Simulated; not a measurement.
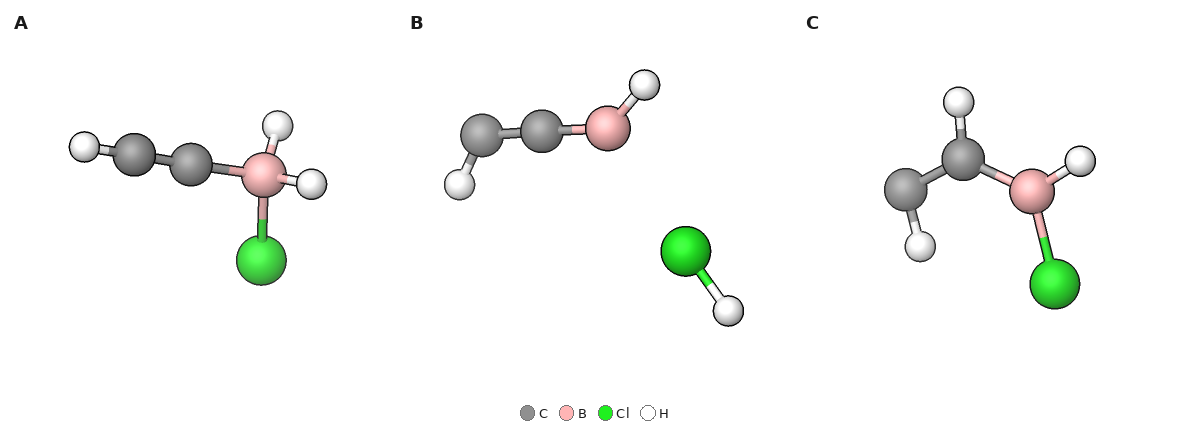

3 stationary structures of one formula. Charge −1, singlet. Geometries: PBE-D4/def2-SVPD. Electronic energies: PBE-D4/def2-SVPD, without zero-point energy. No frequency run is at hand to confirm each as a minimum. Each is one conformer, not always the lowest.

Which is lowest in energy, and by how much?

Answer. A is lowest (Cs); C lies 35.8 kcal/mol above it (Cs), B lies 96.6 kcal/mol above it.

Cost: 3 timed runs behind this (inputs of 7 atoms) took 9 to 64 s of wall time each, on 2 threads of Arm Neoverse V2. The hosts were shared with other jobs. The program was a development build.
